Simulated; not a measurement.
# Electron–phonon scattering in Re-Os-Os-Re stack of (111) layers

The plan: relax Re-Os-Os-Re stack of (111) layers, check its phonons, and, if the lattice is stable, compute its Eliashberg function and ρ(T).

Method: DFT PBEsol, scalar-relativistic, plane waves, PAW; PAW set soft_1, in the first sound run; inputs show where later runs differ.

## 1. The structure

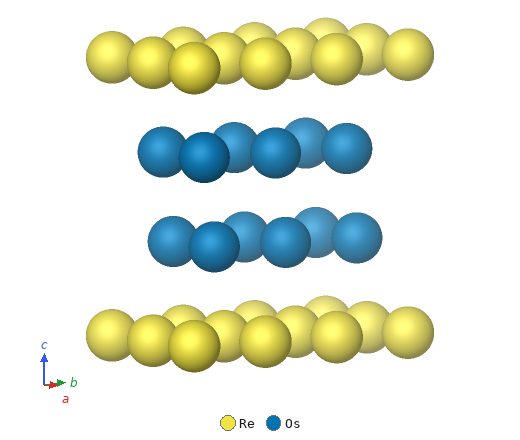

The starting structure, seen from the side, with the c axis up (rhenium yellow, osmium blue). 2×3×1 cells are drawn. Some periodic images of atoms are drawn too.

The cell holds 4 atoms: 2 Re and 2 Os. Its edges and angles: a = 2.709 Å, b = 2.709 Å, c = 17.637 Å, α = 90.0°, β = 90.0°, γ = 120.0°. Vacuum lies along c.

As a file:

```cif
data_structure
_symmetry_space_group_name_H-M 'P 1'
_symmetry_Int_Tables_number 1
_cell_length_a 2.7095
_cell_length_b 2.7095
_cell_length_c 17.6368
_cell_angle_alpha 90.000
_cell_angle_beta 90.000
_cell_angle_gamma 120.000
_cell_volume 112.13
loop_
_atom_site_label
_atom_site_type_symbol
_atom_site_fract_x
_atom_site_fract_y
_atom_site_fract_z
_atom_site_occupancy
Re1 Re 0.00000 0.00000 0.31185 1
Os2 Os 0.33333 0.66667 0.43728 1
Os3 Os 0.66667 0.33333 0.56272 1
Re4 Re 0.00000 0.00000 0.68815 1
```

## 2. Rough relaxation

The start is far from rest, so a relaxation with loose thresholds does the first part.

Input file input.yaml:

```yaml
crystal:
  lattice:
    - [2.70946, 0.0, 0.0]
    - [-1.35473, 2.34646, 0.0]
    - [0.0, 0.0, 17.6368]
  atoms:
    - { symbol: Re, position: [0.0, 0.0, 0.31184794] }
    - { symbol: Os, position: [0.33333333, 0.66666667, 0.43728265] }
    - { symbol: Os, position: [0.66666667, 0.33333333, 0.56271735] }
    - { symbol: Re, position: [0.0, 0.0, 0.68815206] }
  periodic: [true, true, false]
kpoints:
  mp_grid: { grid: [9, 9, 1] }
hamiltonian:
  xc: pbesol
  pseudopotentials: { kind: paw, paw: { folder: soft_1 }, xc_functional: pbe }
scf:
  occupations: { method: gaussian, width: 0.1 }
output:
  forces: true
  stress: true
  eigenvalues: true
relax:
  adjacent_minimum: "off"
  f_tol: 0.05
  max_steps: 80
  cell: { stress_2d_tol: 0.02 }
```

Started as:

```
> dft run input.yaml --threads 4 --pin off --max-ram 12288MiB --backend cpu --events-out ev --progress --plain --runs-dir out
```

Numbers of over 12 decimals in the logs are rounded to 6 here.

What it wrote:

```text
Warning: crystal.periodic: the lattice vector that does not repeat stood 0.000° off the slab's normal, 17.637 Å along it as the deck builds it. The run solves the slab on a vector along the normal, 37.074 Å long, with every atom where it was (on the deck's vector they left 11.00 Å outside them, and the widest stretch free of ions among them is 2.21 Å). A fractional position that the run reports is one of the run's ce [...]
The last accepted step is kept in <dir> (removed where the run ends without a failure and the disk answers)
crystal.periodic: the lattice vector that does not repeat stood 0.000° off the slab's normal, 17.637 Å along it as the deck builds it. The run solves the slab on a vector along the normal, 37.074 Å long, with every atom where it was (on the deck's vector they left 11.00 Å outside them, and the widest stretch free of ions among them is 2.21 Å). A fractional position that the run reports is one of the run's cell, which [...]
Engine: dft, aarch64-unknown-linux-gnu
Pseudopotentials: kind: paw
Pseudopotential: Re, paw, valence charge 15, recommended cutoff 420 eV (normal), soft_1/Re.paw
Pseudopotential: Os, paw, valence charge 16, recommended cutoff 420 eV (normal), soft_1/Os.paw
Functional definition: PBEsol
  exchange = pbesol_x
  correlation = pbesol_c
Crystal: 4 atoms, lattice volume = 235.701 Å³
Basis set: ecut = 420 eV, 4653 PW (Γ), exchange–correlation on 40×40×500 points (8 copies of the dense FFT grid, shifted against one another)
Bands: 38, of which v1, the nominal top of the filled ones, is band 31 counted from 1 (30 counted from 0)
Symmetry: 12 space group operations
Space group: P-3m1 (ITA 164), of the structure as read, at distance tolerance 6.2e-5 Å
k-points: 12 of 81
Non-local potential: Re, projectors of the file, l = 0: 3, l = 1: 2, l = 2: 2, l = 3: 1
Non-local potential: Os, projectors of the file, l = 0: 3, l = 1: 2, l = 2: 2, l = 3: 1
PAW form: soft (Blöchl's): semilocal exchange-correlation on the pseudo side does not see the compensation charge
PAW frozen core: Re, regenerated for the run's functional, and the local potential with it (the file was generated under x = pbe(κ = 0.804, μ = 0.219515), c = pbe(β = 0.066725))
PAW frozen core: Os, regenerated for the run's functional, and the local potential with it (the file was generated under x = pbe(κ = 0.804, μ = 0.219515), c = pbe(β = 0.066725))
PAW one-centre angular grid: Re, 590 points (default); XC on 64 Gauss nodes
PAW one-centre angular grid: Os, 590 points (default); XC on 64 Gauss nodes
Initial density: superposition of atomic densities (neutral atoms: chi_scale 0, normalization atom)
Initial wavefunctions: pseudopotential atomic-orbital guess
Functional: x = pbesol(κ = 0.804, μ = 0.123457), c = pbesol(β = 0.046)
SCF iter   1: F=—  HF=-43979.930656 eV  |F-HF|=—  |Δ(HF+E_count)|=         —  Δρ=3.31e-2  dr2=5.91e0  ethr=3.10e-3  ⟨swp⟩=16.6  Hψ=3606  notcnv=0
preconditioner: auto → LDOS  [metal: Δε(μ)=0.076 eV  Ē_g=5.950 eV  σ=0.100 eV  W_gap=0.38  n_scr=24 (ndim 8)  ℏωp=13.2 eV  f_vac=0.702  D(μ)=4.30/eV (n_scr^D=20)  β→1.0]
SCF iter   2: F=—  HF=-43979.195762 eV  |F-HF|=—  |Δ(HF+E_count)|=   7.35e-1  Δρ=2.44e-2  dr2=2.75e0  ethr=3.10e-3  ⟨swp⟩=4.8  Hψ=1521  notcnv=0  defer=13
SCF iter   3: F=—  HF=-43978.633414 eV  |F-HF|=—  |Δ(HF+E_count)|=   5.62e-1  Δρ=6.13e-3  dr2=2.14e-1  ethr=3.10e-3  ⟨swp⟩=3.4  Hψ=1098  notcnv=0  defer=13
SCF iter   4: F=—  HF=-43978.602097 eV  |F-HF|=—  |Δ(HF+E_count)|=   3.13e-2  Δρ=2.01e-3  dr2=2.47e-2  ethr=3.45e-4  ⟨swp⟩=3.2  Hψ=1116  notcnv=0  defer=13
SCF iter   5: F=—  HF=-43978.598965 eV  |F-HF|=—  |Δ(HF+E_count)|=   3.13e-3  Δρ=7.07e-4  dr2=2.15e-3  ethr=3.99e-5  ⟨swp⟩=3.5  Hψ=988  notcnv=0  defer=13
SCF iter   6: F=—  HF=-43978.598955 eV  |F-HF|=—  |Δ(HF+E_count)|=   9.71e-6  Δρ=1.88e-4  dr2=1.90e-4  ethr=3.46e-6  ⟨swp⟩=3.9  Hψ=994  notcnv=0  defer=13
SCF iter   7: F=—  HF=-43978.598973 eV  |F-HF|=—  |Δ(HF+E_count)|=   1.81e-5  Δρ=3.55e-5  dr2=3.77e-6  ethr=3.06e-7  ⟨swp⟩=3.5  Hψ=855  notcnv=0  defer=13
SCF iter   8: F=—  HF=-43978.598913 eV  |F-HF|=—  |Δ(HF+E_count)|=   6.04e-5  Δρ=1.32e-5  dr2=5.26e-7  ethr=6.08e-9  ⟨swp⟩=4.7  Hψ=1253  notcnv=0  defer=13
iter 9 did not close the SCF: its close was put off until two iterations running show no level that it waits for move by more than its bar (scf_convergence_deferred on its scf_iter line)
SCF iter   9: F=-43978.598914 eV  HF=-43978.598914 eV  |F-HF|=3.99e-8  |Δ(HF+E_count)|=   7.91e-7  Δρ=3.23e-6  dr2=4.22e-8  ethr=1.61e-10  ⟨swp⟩=19.7  Hψ=3236  notcnv=0
iter 10 did not close the SCF: its close was put off until two iterations running show no level that it waits for move by more than its bar (scf_convergence_deferred on its scf_iter line)
SCF iter  10: F=-43978.598914 eV  HF=-43978.598914 eV  |F-HF|=4.82e-9  |Δ(HF+E_count)|=   5.69e-8  Δρ=5.92e-7  dr2=1.49e-9  ethr=6.81e-11  ⟨swp⟩=4.6  Hψ=1976  notcnv=0
SCF iter  11: F=-43978.598914 eV  HF=-43978.598914 eV  |F-HF|=1.38e-9  |Δ(HF+E_count)|=   4.77e-9  Δρ=1.45e-7  dr2=7.94e-11  ethr=2.40e-12  ⟨swp⟩=4.0  Hψ=1668  notcnv=0
SCF 1 converged in 11 iterations: F = -43978.598914 eV  dr2 = 7.94e-11
  greatest PAW one-centre occupation: 1.000 electrons in one spin orbital (limit 2), on the Os atom at site 2 (counted from 0), in its partial waves of l = 0
relax step   1: F+E_penalty+E_count = -43978.59891383 eV  Δ(F+E_penalty+E_count) = +0.000e0 eV  max|allowed force component| = 1.681e0 eV/Å  Δτ_max = 0.0000 Å  P = -9.046 N/m  Ω = 235.701 Å³  fix = [c, alpha, beta]  reactions: c -0.000 N/m  (11 SCF iters, dr2 threshold 1.00e-7 eV, accepted)
Crystal: 4 atoms, lattice volume = 226.335 Å³
Basis set: ecut = 420 eV, 4497 PW (Γ), exchange–correlation on 40×40×500 points (8 copies of the dense FFT grid, shifted against one another)
Initial density: handed on by an earlier stage of this run
Initial wavefunctions: those handed on with the density
iter 1 solved again at ethr=1.57e-3 eV; its pass at ethr=3.10e-3 eV (dr2=9.72e-1 eV) is discarded
SCF iter   1: F=—  HF=-43978.482593 eV  |F-HF|=—  |Δ(HF+E_count)|=         —  Δρ=1.28e-2  dr2=9.83e-1  ethr=1.57e-3  ⟨swp⟩=2.0  Hψ=3747  notcnv=0
preconditioner: auto → LDOS  [metal: Δε(μ)=0.030 eV  Ē_g=6.452 eV  σ=0.100 eV  W_gap=0.17  n_scr=24 (ndim 8)  ℏωp=13.5 eV  f_vac=0.716  D(μ)=2.27/eV (n_scr^D=14)  β→1.0]
SCF iter   2: F=—  HF=-43978.772254 eV  |F-HF|=—  |Δ(HF+E_count)|=   2.90e-1  Δρ=1.48e-2  dr2=1.99e0  ethr=1.57e-3  ⟨swp⟩=4.9  Hψ=1317  notcnv=0
[...]
SCF iter  10: F=—  HF=-43978.786624 eV  |F-HF|=—  |Δ(HF+E_count)|=   1.26e-8  Δρ=2.46e-7  dr2=2.03e-10  ethr=3.71e-12  ⟨swp⟩=4.0  Hψ=1018  notcnv=0  defer=13
SCF iter  11: F=—  HF=-43978.786624 eV  |F-HF|=—  |Δ(HF+E_count)|=  9.17e-10  Δρ=7.73e-8  dr2=8.03e-11  ethr=1.00e-12  ⟨swp⟩=3.4  Hψ=858  notcnv=0  defer=13
SCF iter  12: F=—  HF=-43978.786624 eV  |F-HF|=—  |Δ(HF+E_count)|=  2.04e-10  Δρ=2.58e-8  dr2=3.60e-12  ethr=1.00e-12  ⟨swp⟩=1.8  Hψ=548  notcnv=0  defer=13
iter 13 did not close the SCF: its close was put off until two iterations running show no level that it waits for move by more than its bar (scf_convergence_deferred on its scf_iter line)
SCF iter  13: F=-43978.786624 eV  HF=-43978.786624 eV  |F-HF|=1.60e-10  |Δ(HF+E_count)|=  5.82e-11  Δρ=1.40e-8  dr2=1.83e-12  ethr=1.00e-12  ⟨swp⟩=43.2  Hψ=4254  notcnv=0
iter 14 did not close the SCF: its close was put off until two iterations running show no level that it waits for move by more than its bar (scf_convergence_deferred on its scf_iter line)
SCF iter  14: F=-43978.786624 eV  HF=-43978.786624 eV  |F-HF|=3.57e-10  |Δ(HF+E_count)|=  1.67e-10  Δρ=5.39e-9  dr2=2.75e-13  ethr=1.00e-12  ⟨swp⟩=7.8  Hψ=2558  notcnv=0
SCF iter  15: F=-43978.786624 eV  HF=-43978.786624 eV  |F-HF|=2.40e-10  |Δ(HF+E_count)|=  1.82e-10  Δρ=9.92e-10  dr2=2.17e-15  ethr=1.00e-12  ⟨swp⟩=7.8  Hψ=2587  notcnv=0
SCF 3 converged in 15 iterations: F = -43978.786624 eV  dr2 = 2.17e-15
relax step   3: F+E_penalty+E_count = -43978.78662396 eV  Δ(F+E_penalty+E_count) = -1.877e-1 eV  max|allowed force component| = 7.595e-1 eV/Å  Δτ_max = 0.0897 Å  P = -1.389 N/m  Ω = 232.824 Å³  energy of the carried Pulay correction = +4.132e-4 eV  fix = [c, alpha, beta]  reactions: c -0.000 N/m  (15 SCF iters, accepted)
[...]
relax step   4: F+E_penalty+E_count = -43978.82275012 eV  Δ(F+E_penalty+E_count) = -3.613e-2 eV  max|allowed force component| = 4.792e-1 eV/Å  Δτ_max = 0.0835 Å  P = +1.753 N/m  Ω = 233.481 Å³  energy of the carried Pulay correction = +3.184e-4 eV  fix = [c, alpha, beta]  reactions: c +0.000 N/m  (8 SCF iters, dr2 threshold 4.00e-7 eV, accepted)
[...]
relax step   5: F+E_penalty+E_count = -43978.83453973 eV  Δ(F+E_penalty+E_count) = -1.179e-2 eV  max|allowed force component| = 2.794e-2 eV/Å  Δτ_max = 0.0141 Å  P = +0.347 N/m  Ω = 233.567 Å³  energy of the carried Pulay correction = +3.061e-4 eV  fix = [c, alpha, beta]  reactions: c +0.000 N/m  (6 SCF iters, dr2 threshold 4.00e-7 eV, accepted)
[...]
relax step   6: F+E_penalty+E_count = -43978.83461496 eV  Δ(F+E_penalty+E_count) = -7.523e-5 eV  max|allowed force component| = 4.721e-4 eV/Å  Δτ_max = 0.0017 Å  P = +0.122 N/m  Ω = 233.680 Å³  energy of the carried Pulay correction = +2.897e-4 eV  fix = [c, alpha, beta]  reactions: c +0.000 N/m  (5 SCF iters, dr2 threshold 1.09e-7 eV, accepted)
[...]
relax step   7: F+E_penalty+E_count = -43978.83461276 eV  Δ(F+E_penalty+E_count) = +2.195e-6 eV  max|allowed force component| = 4.597e-4 eV/Å  Δτ_max = 0.0001 Å  P = +0.005 N/m  Ω = 233.740 Å³  energy of the carried Pulay correction = +2.811e-4 eV  fix = [c, alpha, beta]  reactions: c +0.000 N/m  (4 SCF iters, dr2 threshold 1.35e-8 eV, accepted)
Initial wavefunctions: pseudopotential atomic-orbital guess (no wavefunctions were taken with the density)
iter 1 solved again at ethr=9.08e-8 eV; its pass at ethr=3.10e-3 eV (dr2=5.63e-5 eV) is discarded
SCF iter   1: F=—  HF=-43978.834395 eV  |F-HF|=—  |Δ(HF+E_count)|=         —  Δρ=1.03e-5  dr2=4.11e-8  ethr=9.08e-8  ⟨swp⟩=8.7  Hψ=6181  notcnv=0
SCF iter   2: F=—  HF=-43978.834346 eV  |F-HF|=—  |Δ(HF+E_count)|=   4.89e-5  Δρ=1.53e-6  dr2=4.11e-9  ethr=6.64e-11  ⟨swp⟩=6.1  Hψ=1801  notcnv=0
SCF iter   3: F=—  HF=-43978.834346 eV  |F-HF|=—  |Δ(HF+E_count)|=  2.18e-10  Δρ=7.92e-7  dr2=2.69e-9  ethr=6.63e-12  ⟨swp⟩=4.0  Hψ=1181  notcnv=0
SCF iter   4: F=—  HF=-43978.834346 eV  |F-HF|=—  |Δ(HF+E_count)|=  4.80e-10  Δρ=3.42e-7  dr2=2.51e-10  ethr=4.34e-12  ⟨swp⟩=3.8  Hψ=1006  notcnv=0
SCF iter   5: F=—  HF=-43978.834346 eV  |F-HF|=—  |Δ(HF+E_count)|=  3.64e-11  Δρ=6.76e-8  dr2=2.14e-11  ethr=1.00e-12  ⟨swp⟩=3.2  Hψ=943  notcnv=0
SCF iter   6: F=-43978.834346 eV  HF=-43978.834346 eV  |F-HF|=1.31e-10  |Δ(HF+E_count)|=  6.55e-11  Δρ=2.33e-8  dr2=1.58e-12  ethr=1.00e-12  ⟨swp⟩=16.2  Hψ=4109  notcnv=0
SCF 8 converged in 6 iterations: F = -43978.834346 eV  dr2 = 1.58e-12
relax step   8: F+E_penalty+E_count = -43978.83434607 eV  Δ(F+E_penalty+E_count) = +2.667e-4 eV  max|allowed force component| = 4.988e-4 eV/Å  Δτ_max = 0.0000 Å  P = +0.011 N/m  Ω = 233.740 Å³  fix = [c, alpha, beta]  reactions: c +0.000 N/m  stress off target by 1.11e-2 N/m on what of the cell is left free  SCF on the basis re-selected at this cell (its energy is not comparable with the rows above)  (6 SCF iters)
basis re-selected at this cell: Δ(F+E_penalty+E_count) = +2.667e-4 eV, ΔP = +0.006 N/m vs the last step (what re-selecting the basis moved, of the pressure what is left beyond the Pulay correction that the steps carried, after the strain that the cell walked since its last selection, with what the two solves' SCF thresholds leave and, on support functions, any second-order correction that the steps lacked; it is no m [...]
SCF converged after 6 iterations
Free energy (F): -43978.834346 eV
Harris-Foulkes:  -43978.834346 eV  (|F-HF|=1.31e-10)
Internal energy: -43978.821993 eV  (E = F + TS)
E sigma→0 (E₀):  -43978.828169 eV
Entropy (-TS):   -0.012353 eV (-3.088 meV/atom)
Fermi energy:    -5.197471 eV
--- Per-component energies (eV) ---
  E_band       = -2156.179432
  E_kinetic    = 2030.167831
  E_local      = -358486.437464  (includes V_loc(G=0)·N_el)
  E_nonlocal   = 566.325338
  E_hartree    = 177808.038700
  E_xc         = -1171.956752
  E_vxc        = -1069.727459  (∫ρ·V_xc dr)
  E_paw        = -34982.588174  (= ΣΔE_a)
  E_vpaw       = -812.586188  (= ΣTr[D̂ρ^β])
  E_aug_tail   = 0.001021  (compensation charges beyond the density's cutoff)
  E_ewald      = 170256.664860
  E_core_change = 0.962649  (= ΣΔE_core)
  E_smearing   = -0.012353  (= −TS)
  E_closure    = -0.000000  (closes the sum)
  Σ components = -43978.834346   (vs F -43978.834346, Δ=0.00e0)
--- Forces (eV/Å), atoms counted from 1 ---
  atom   1  Re     0.00000000     0.00000000    -0.00009876
  atom   2  Os     0.00000000     0.00000000     0.00049883
  atom   3  Os    -0.00000000    -0.00000000    -0.00049883
  atom   4  Re    -0.00000000    -0.00000000     0.00009876
  max |Σ_I F_I| component: 4.63e-18 eV/Å
--- 2D stress c σ (N/m, compression-positive) ---
        0.011091       0.000000       0.000000
        0.000000       0.011091      -0.000000
        0.000000      -0.000000       0.000000
  P = ½ c Tr σ = 0.0111 N/m
--- Band table (eV; the first three rows and the last of 12) ---
  k-point 0: bands = [... 27 lower, -7.2423, -7.2423, -7.0097, -7.0097, -5.9416, -4.9902, -4.9281, -4.9281, ... 3 higher]
  k-point 1: bands = [... 27 lower, -7.4359, -6.9983, -6.9599, -6.6369, -6.3440, -5.8654, -5.2785, -5.1195, ... 3 higher]
  k-point 2: bands = [... 27 lower, -7.0810, -6.9279, -6.7275, -6.5714, -6.1190, -5.7205, -5.1666, -4.4686, ... 3 higher]
  k-point 11: bands = [... 27 lower, -7.1275, -7.1275, -6.5233, -4.8838, -4.8838, -3.4313, -3.1660, -3.1660, ... 3 higher]
--- Relaxed structure (7 steps of the walk, 6 accepted, 1 SCFs on fresh bases) ---
  F+E_penalty+E_count = -43978.83434607 eV   max|allowed force component| = 4.988e-4 eV/Å   (the final SCF, on the basis selected at the relaxed cell)
  cell:  # Å, volume = 233.7401 Å³
    - [2.698168, 0.0, 0]
    - [-1.349084, 2.336682, 0]
    - [0, 0, 37.073601007232]
  atoms:
    - { symbol: Re, position: [3.390477507184324e-18, 9.6870785919553e-19, 0.150010] }
    - { symbol: Os, position: [0.333333, 0.666667, 0.206195] }
    - { symbol: Os, position: [0.666667, 0.333333, 0.269529] }
    - { symbol: Re, position: [-3.3904775071843223e-18, -9.6870785919553e-19, 0.325714] }
```

Wall time 21 s (4 threads of Arm Neoverse V2, shared host); peak memory 0.62 GiB.

Step by step:

```
step  energy less that of the first step (eV)  largest force component (eV/Å)  volume (Å³)
   1                                   0.0000                          1.6810       235.70
   2                                   0.3075                          3.2838       226.34
   3                                  -0.1877                          0.7595       232.82
   4                                  -0.2238                          0.4792       233.48
   5                                  -0.2356                          0.0279       233.57
   6                                  -0.2357                          0.0005       233.68
   7                                  -0.2357                          0.0005       233.74
  8*                                  -0.2354                          0.0005       233.74
```

Relaxation steps marked * repeat the geometry before them on a plane-wave basis chosen anew for their cell, so energy and pressure can jump there. Relaxation step 2 was tried and not accepted.

The run keeps the 12 symmetry operations that it works with, so distortions that break them were not tested.

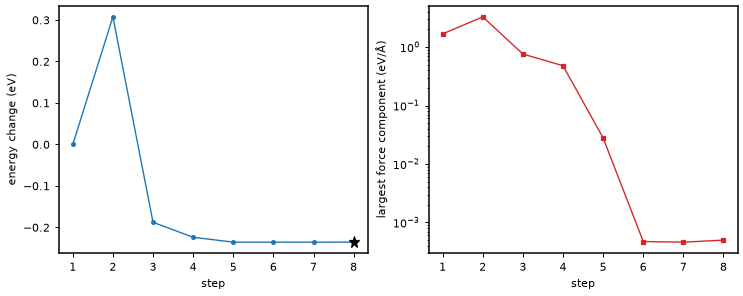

Energy and largest force along the relaxation. Stars mark steps on a basis chosen anew.

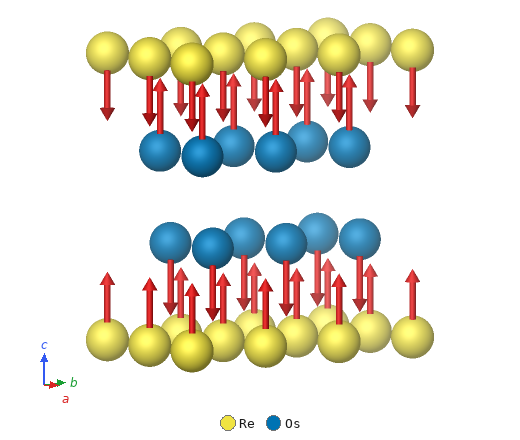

Displacements in the relaxation, exaggerated, measured against the changing cell; the longest in the cell stands for 0.07 Å. 2×3×1 cells are drawn. Some periodic images of atoms are drawn too.

```
cell as run  before  after  change
      a (Å)   2.709  2.698  -0.4 %
      b (Å)   2.709  2.698  -0.4 %
```

The atoms that moved most (Å, along periodic axes as changes of fractional coordinates times the final cell, across vacuum about the mean position):

```
atom     dx     dy      dz  length
 Os2  0.000  0.000  -0.068   0.068
 Os3  0.000  0.000   0.068   0.068
 Re1  0.000  0.000   0.061   0.061
 Re4  0.000  0.000  -0.061   0.061
```

Final coordinates:

```xyz
4
Lattice="2.6982 0.0000 0.0000 -1.3491 2.3367 0.0000 0.0000 0.0000 37.0736" Properties=species:S:1:pos:R:3
Re    0.0000    0.0000    5.5614
Os    0.0000    1.5578    7.6444
Os    1.3491    0.7789    9.9924
Re    0.0000    0.0000   12.0754
```

Numbers from this step:

- metallic on mesh: yes
- gap on the k-mesh: 0 eV

The relaxation ends with a largest force component of 5.0e-4 eV/Å.

[end of part 1 of 5]

[Logs are printed without paths, hosts, clocks, repeated set-up lines and the standing remarks that a program may print on its own settings, such as how far it seeks lower states.]

[Hosts, paths, dates, database ids (printed as entryN), source tags and the programs' standing remarks are cut or masked in the printed files.]
